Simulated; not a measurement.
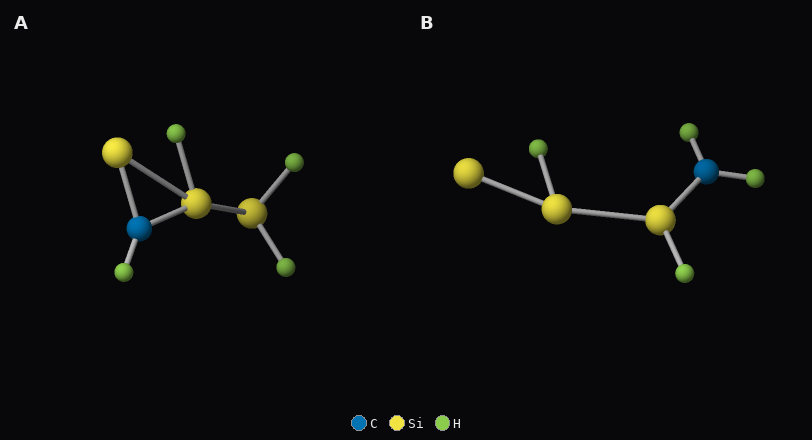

2 stationary structures of one formula. Geometries: PBE0-D4/def2-TZVP. Electronic energies: r2SCAN-D4/def2-TZVPP, without zero-point energy. No frequency run is at hand to confirm each as a minimum. Each is one conformer, not always the lowest.

Question: Rank them by energy, lowest first.

Answer: A is lowest (C1); B lies 13.1 kcal/mol above it (Cs).

Give E(B) − E(A) in kcal/mol at these levels too: PBE0-D4/def2-TZVPP; B3LYP-D4/def2-TZVPP; RHF-CCSD(T) (frozen core)/def2-TZVPP; PBE-D4/def2-TZVPP; ωB97M-V/def2-TZVPP; r2SCAN-D4/def2-TZVPP; PBE0-D4/def2-TZVP.

```tsv
level	E(B) − E(A) (kcal/mol)
PBE0-D4/def2-TZVPP	+14.5
B3LYP-D4/def2-TZVPP	+13.7
RHF-CCSD(T) (frozen core)/def2-TZVPP	+11.9
PBE-D4/def2-TZVPP	+12.8
ωB97M-V/def2-TZVPP	+18.5
r2SCAN-D4/def2-TZVPP	+13.1
PBE0-D4/def2-TZVP	+14.6
```

Timing: 14 timed runs behind this (inputs of 8 atoms) took 4.6 to 90 s of wall time each (median 9 s), on 2 threads of Intel Xeon Platinum 8259CL. The hosts were shared, so the times are rough. The program was a development build.
